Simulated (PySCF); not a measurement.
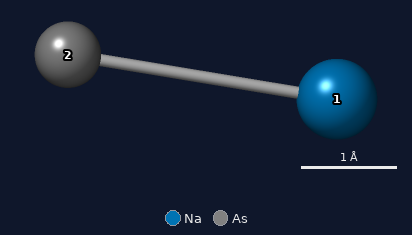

*The structure (ball-and-stick view, seen at an oblique angle; atoms are numbered from 1 in the order of the input). Sticks mark near contacts.*

Bond lengths as drawn: As–Na 2.89 Å.

## Single-point calculation, with input and output: NaAs

System: NaAs, multiplicity 3.
Method: UHF/def2-svpd (PySCF 2.14.0).

### The input
```python
from pyscf import gto, scf

mol = gto.M(
    atom='Na 0 0 0; As 0 0 2.888',
    basis='def2-svpd',
    charge=0,
    spin=2,
    verbose=4,
)
mf = scf.UHF(mol)
mf.init_guess = 'hcore'
mf.kernel()
mf.dip_moment()
print('orbital energies (hartree):', [e[max(0, n-3):n+3].round(4) for e, n in zip(mf.mo_energy, mol.nelec)])
```

Command:
```bash
OMP_NUM_THREADS=1 python input.py
```

### What the program printed
```
PySCF version 2.14.0

[INPUT] verbose = 4
[INPUT] num. atoms = 2
[INPUT] num. electrons = 44
[INPUT] charge = 0
[INPUT] spin (= nelec alpha-beta = 2S) = 2
[INPUT] symmetry False subgroup None
[INPUT] Mole.unit = angstrom
[INPUT] Symbol           X                Y                Z      unit          X                Y                Z       unit  Magmom
[INPUT]  1 Na     0.000000000000   0.000000000000   0.000000000000 AA    0.000000000000   0.000000000000   0.000000000000 Bohr   0.0
[INPUT]  2 As     0.000000000000   0.000000000000   2.888000000000 AA    0.000000000000   0.000000000000   5.457529047744 Bohr   0.0

nuclear repulsion = 66.5136175775485
number of shells = 22
number of NR pGTOs = 116
number of NR cGTOs = 56
basis = def2-svpd
ecp = {}

******** <class 'pyscf.scf.uhf.UHF'> ********
method = UHF
initial guess = hcore
damping factor = 0
level_shift factor = 0
DIIS = <class 'pyscf.scf.diis.CDIIS'>
diis_start_cycle = 1
diis_space = 8
diis_damp = 0
SCF conv_tol = 1e-09
SCF conv_tol_grad = None
SCF max_cycles = 50
direct_scf = True
direct_scf_tol = 1e-13
number electrons alpha = 23  beta = 21
Set gradient conv threshold to 3.16228e-05
Initial guess from hcore.

WARN: alpha nocc = 23  HOMO -21.3412594680485 >= LUMO -21.3412594680485

  beta  nocc = 21  HOMO = -23.4968897071068  LUMO = -21.5923348493461

WARN: HOMO -21.3412594680485 >= LUMO -21.5923348493461

init E= -2297.23194360659
  alpha nocc = 23  HOMO = -0.0239999177666004  LUMO = 0.168557840716169
  beta  nocc = 21  HOMO = -0.074047207652308  LUMO = -0.0729502265977605

WARN: HOMO -0.0239999177666004 >= LUMO -0.0729502265977605

cycle= 1 E= -2089.39276477732  delta_E=  208  |g|= 5.76  |ddm|= 52.6
  alpha nocc = 23  HOMO = -9.69104482456171  LUMO = -9.61418812811049
  beta  nocc = 21  HOMO = -11.1733924433911  LUMO = -9.69200125408096

WARN: HOMO -9.69104482456171 >= LUMO -9.69200125408096

cycle= 2 E= -2298.53531912941  delta_E= -209  |g|= 4.72  |ddm|= 53.6
  alpha nocc = 23  HOMO = -1.56976858441814  LUMO = -0.933381703443559
  beta  nocc = 21  HOMO = -1.52811026481358  LUMO = -1.43096316764371
  HOMO = -1.52811026481  LUMO = -1.43096316764  gap/eV = 2.64351
cycle= 3 E= -2390.60347551708  delta_E= -92.1  |g|= 4.28  |ddm|= 12.1
  alpha nocc = 23  HOMO = -1.03267077389337  LUMO = -0.378057955186428
  beta  nocc = 21  HOMO = -0.987394622662195  LUMO = -0.756805368514123
  HOMO = -0.987394622662  LUMO = -0.756805368514  gap/eV = 6.27465
cycle= 4 E= -2393.0183675473  delta_E= -2.41  |g|= 3.12  |ddm|= 4.91
  alpha nocc = 23  HOMO = -0.257653092669866  LUMO = 0.0116547762850164
  beta  nocc = 21  HOMO = -0.210478934616626  LUMO = -0.0283486136018416
  HOMO = -0.210478934617  LUMO = -0.0283486136018  gap/eV = 4.95602
cycle= 5 E= -2395.59869319565  delta_E= -2.58  |g|= 0.68  |ddm|= 6.88
  alpha nocc = 23  HOMO = -0.266921316433122  LUMO = 0.028252197300289
  beta  nocc = 21  HOMO = -0.23098497108789  LUMO = -0.00565431124767501
  HOMO = -0.230984971088  LUMO = -0.00565431124768  gap/eV = 6.13156
cycle= 6 E= -2395.71105778172  delta_E= -0.112  |g|= 0.144  |ddm|= 0.695
  alpha nocc = 23  HOMO = -0.246681808491524  LUMO = 0.02336195490386
  beta  nocc = 21  HOMO = -0.20969156372933  LUMO = -0.0137997735720954
  HOMO = -0.209691563729  LUMO = -0.0137997735721  gap/eV = 5.33049
cycle= 7 E= -2395.71835766148  delta_E= -0.0073  |g|= 0.0178  |ddm|= 0.217
  alpha nocc = 23  HOMO = -0.246840435146724  LUMO = 0.0246227384406006
  beta  nocc = 21  HOMO = -0.207082137157935  LUMO = -0.0110372385620301
  HOMO = -0.207082137158  LUMO = -0.011037238562  gap/eV = 5.33465
cycle= 8 E= -2395.71904203929  delta_E= -0.000684  |g|= 0.00799  |ddm|= 0.0687
  alpha nocc = 23  HOMO = -0.251833213100977  LUMO = 0.0246745208014357
  beta  nocc = 21  HOMO = -0.208399854213265  LUMO = -0.00980954604742612
  HOMO = -0.208399854213  LUMO = -0.00980954604743  gap/eV = 5.40392
cycle= 9 E= -2395.71925373762  delta_E= -0.000212  |g|= 0.00445  |ddm|= 0.0378
  alpha nocc = 23  HOMO = -0.254917660098146  LUMO = 0.024534347421736
  beta  nocc = 21  HOMO = -0.207263721963937  LUMO = -0.00918349208040414
  HOMO = -0.207263721964  LUMO = -0.0091834920804  gap/eV = 5.39004
cycle= 10 E= -2395.71943492393  delta_E= -0.000181  |g|= 0.00377  |ddm|= 0.0354
  alpha nocc = 23  HOMO = -0.262893408210731  LUMO = 0.0238928624584505
  beta  nocc = 21  HOMO = -0.203733191394619  LUMO = -0.00825996790153383
  HOMO = -0.203733191395  LUMO = -0.00825996790153  gap/eV = 5.31910
cycle= 11 E= -2395.71977928622  delta_E= -0.000344  |g|= 0.00261  |ddm|= 0.081
  alpha nocc = 23  HOMO = -0.276627454422082  LUMO = 0.022931180919825
  beta  nocc = 21  HOMO = -0.200033389977281  LUMO = -0.00560220125230826
  HOMO = -0.200033389977  LUMO = -0.00560220125231  gap/eV = 5.29074
cycle= 12 E= -2395.72000308865  delta_E= -0.000224  |g|= 0.00143  |ddm|= 0.122
  alpha nocc = 23  HOMO = -0.277068775308049  LUMO = 0.0229426356652505
  beta  nocc = 21  HOMO = -0.199050878179694  LUMO = -0.00613104338031834
  HOMO = -0.19905087818  LUMO = -0.00613104338032  gap/eV = 5.24962
cycle= 13 E= -2395.72000573762  delta_E= -2.65e-06  |g|= 0.000541  |ddm|= 0.00461
  alpha nocc = 23  HOMO = -0.278339599315723  LUMO = 0.0228270100163864
  beta  nocc = 21  HOMO = -0.198498270773171  LUMO = -0.00601776155428047
  HOMO = -0.198498270773  LUMO = -0.00601776155428  gap/eV = 5.23766
cycle= 14 E= -2395.72000862177  delta_E= -2.88e-06  |g|= 0.000325  |ddm|= 0.0112
  alpha nocc = 23  HOMO = -0.278644503928693  LUMO = 0.0228231363583281
  beta  nocc = 21  HOMO = -0.198333533605976  LUMO = -0.0060404619393517
  HOMO = -0.198333533606  LUMO = -0.00604046193935  gap/eV = 5.23256
cycle= 15 E= -2395.72000901165  delta_E= -3.9e-07  |g|= 7.77e-05  |ddm|= 0.00272
  alpha nocc = 23  HOMO = -0.279035564981276  LUMO = 0.0227935801218304
  beta  nocc = 21  HOMO = -0.19825570501393  LUMO = -0.00598119379623041
  HOMO = -0.198255705014  LUMO = -0.00598119379623  gap/eV = 5.23206
cycle= 16 E= -2395.72000910927  delta_E= -9.76e-08  |g|= 4.88e-05  |ddm|= 0.00297
  alpha nocc = 23  HOMO = -0.279027912840681  LUMO = 0.0227975668934458
  beta  nocc = 21  HOMO = -0.198202855023349  LUMO = -0.00601420530200558
  HOMO = -0.198202855023  LUMO = -0.00601420530201  gap/eV = 5.22972
cycle= 17 E= -2395.72000911492  delta_E= -5.65e-09  |g|= 5.54e-06  |ddm|= 0.000382
  alpha nocc = 23  HOMO = -0.279024980266178  LUMO = 0.0227975672589273
  beta  nocc = 21  HOMO = -0.198205762429231  LUMO = -0.00601184809097788
  HOMO = -0.198205762429  LUMO = -0.00601184809098  gap/eV = 5.22986
cycle= 18 E= -2395.72000911498  delta_E= -6.73e-11  |g|= 1.56e-06  |ddm|= 2.79e-05
  alpha nocc = 23  HOMO = -0.279025141661319  LUMO = 0.0227975145097358
  beta  nocc = 21  HOMO = -0.198206383403661  LUMO = -0.00601149217421293
  HOMO = -0.198206383404  LUMO = -0.00601149217421  gap/eV = 5.22989
```

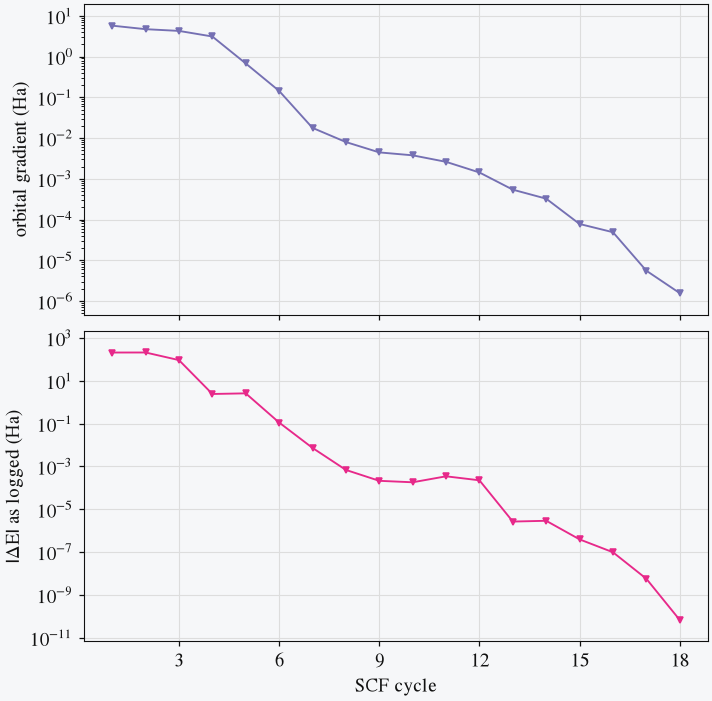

*Convergence of the self-consistent field: orbital gradient and size of the energy change against the SCF cycle.*

The residual falls at every step.

```
Extra cycle  E= -2395.72000911499  delta_E= -7.73e-12  |g|= 8.28e-07  |ddm|= 6.17e-06
converged SCF energy = -2395.72000911499  <S^2> = 2.1556357  2S+1 = 3.1020224
Dipole moment(X, Y, Z, Debye):  0.00000,  0.00000, -7.17491
orbital energies (hartree): [array([-0.3019, -0.3019, -0.279 , -0.0027,  0.0371,  0.0371]), array([-1.5362, -0.5308, -0.1982, -0.006 ,  0.0228,  0.0228])]
```

### Results in brief

| quantity | value |
| --- | --- |
| outcome | converged |
| SCF energy | −2395.720009 hartree |
| ⟨S²⟩ | 2.156 |
| dipole moment | 7.17 D |
| hardware | 1 CPU thread, shared host |
| wall time | 1.9 s |

Hardware used: one thread of Intel Xeon Platinum 8488C. The machine was shared with other jobs.
